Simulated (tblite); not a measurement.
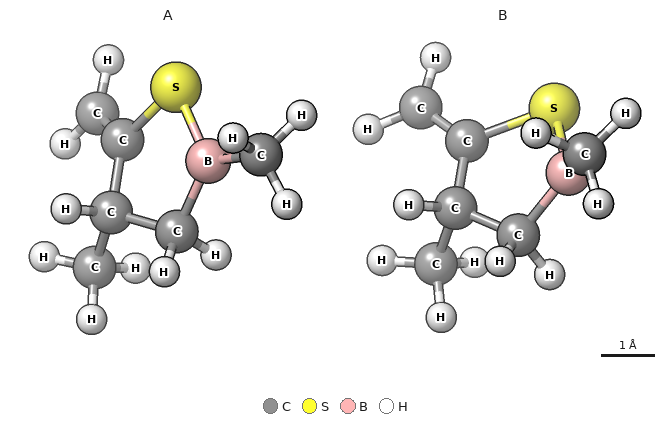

Two geometries of C₆H₁₁BS, drawn at one scale. One is the start of a relaxation, the other its converged end. A ball-and-stick model, seen from a free direction.

Level of theory: GFN2-xTB geometry optimisation, gas phase in tblite. 

Q: Which of the two is the end point?

A: Structure A is the relaxed one. The S atom moves most after the best rigid fit: 1.22 Å. By element the largest moves are S 1.22 Å, H 0.97 Å, B 0.61 Å, C 0.35 Å. Near-neighbour distances that change, for instance: B–S 1.891 → 1.776 Å, C–C 1.469 → 1.538 Å, C–C 1.463 → 1.507 Å, C–H 1.133 → 1.099 Å. Bond angles that change, for instance: S–B–C 100.6° → 110.1°, B–C–H 106.4° → 114.6°, C–C–C 105.6° → 112.5°. Groups turn about C–S by about 30°, C–C by about 30°. Over 121 geometry steps the energy falls by 23.7 kcal/mol.

Run time: the GFN2-xTB geometry optimisation behind this (19 atoms in its input) needed 1.5 s of wall time on one thread of Arm Neoverse N1, with a peak memory of 0.18 GiB. The host was shared with other jobs.
